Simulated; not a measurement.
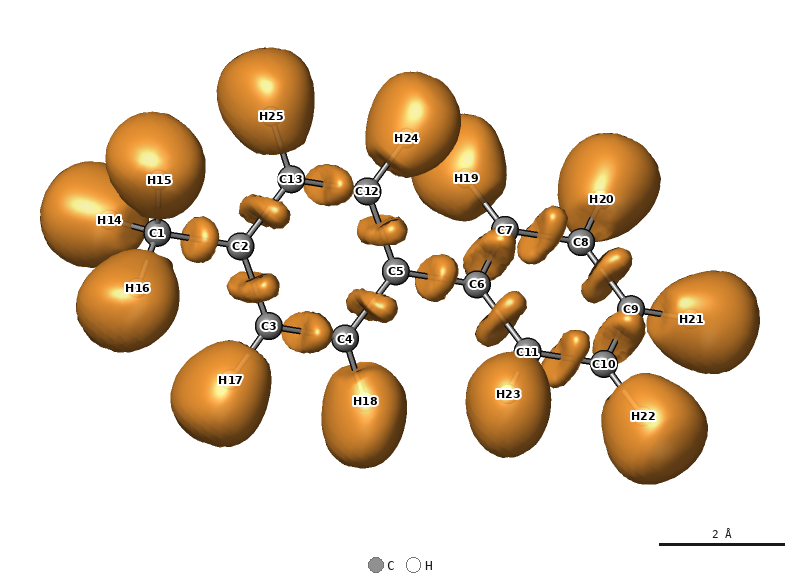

Figure 1: C$_{13}$H$_{12}$. Isosurface of the ELF at 0.85 (orange), seen at a tilt. Only the valence region is drawn (cores and ρ < 0.01 e/Å³ removed).

Geometry: PBE0-D4/def2-TZVP.

Method: RKS PBE0-D4/def2-TZVPP.

```yaml
atoms:
  - { symbol: C, position_ang: [-1.3290, -4.0492, 1.0330] }
  - { symbol: C, position_ang: [-0.8679, -2.6734, 0.6623] }
  - { symbol: C, position_ang: [-1.6325, -1.8543, -0.1618] }
  - { symbol: C, position_ang: [-1.2192, -0.5728, -0.4831] }
  - { symbol: C, position_ang: [-0.0209, -0.0599, 0.0096] }
  - { symbol: C, position_ang: [0.4222, 1.3031, -0.3317] }
  - { symbol: C, position_ang: [1.0686, 2.1025, 0.6111] }
  - { symbol: C, position_ang: [1.4850, 3.3842, 0.2917] }
  - { symbol: C, position_ang: [1.2638, 3.8943, -0.9790] }
  - { symbol: C, position_ang: [0.6224, 3.1102, -1.9264] }
  - { symbol: C, position_ang: [0.2064, 1.8288, -1.6056] }
  - { symbol: C, position_ang: [0.7474, -0.8819, 0.8332] }
  - { symbol: C, position_ang: [0.3316, -2.1628, 1.1501] }
  - { symbol: H, position_ang: [-1.8467, -4.0421, 1.9975] }
  - { symbol: H, position_ang: [-0.4882, -4.7402, 1.1215] }
  - { symbol: H, position_ang: [-2.0231, -4.4495, 0.2920] }
  - { symbol: H, position_ang: [-2.5738, -2.2248, -0.5553] }
  - { symbol: H, position_ang: [-1.8483, 0.0501, -1.1092] }
  - { symbol: H, position_ang: [1.2225, 1.7218, 1.6146] }
  - { symbol: H, position_ang: [1.9779, 3.9915, 1.0426] }
  - { symbol: H, position_ang: [1.5896, 4.8972, -1.2296] }
  - { symbol: H, position_ang: [0.4522, 3.4957, -2.9254] }
  - { symbol: H, position_ang: [-0.2706, 1.2138, -2.3604] }
  - { symbol: H, position_ang: [1.6997, -0.5217, 1.2063] }
  - { symbol: H, position_ang: [0.9575, -2.7849, 1.7822] }
```

**Where are the electrons localised?**

At this value the surface marks out 14 regions between bonded C–C atoms (shared pairs) and twelve regions around hydrogen nuclei.

Values along some short contacts:
C–C (1.38 Å): the ELF peaks at about 0.95 between the atoms; localised, covalent bonding. C–H (1.08 Å): the ELF climbs to about 1 towards the hydrogen, as it does in any bond to H: a covalent bond by its length.

The PBE0-D4/def2-TZVPP single point behind this (25 atoms in its input) took 2.7 s of wall time on one NVIDIA H100 GPU, with 4 threads of AMD EPYC 7R13. Launch command: `dft run in.yaml --threads 4 --pin off --events-out ev --progress --plain --max-ram 46080MiB --backend cuda --devices 0, --max-vram 37GiB`. The host and GPU were shared, and the program was a development build.
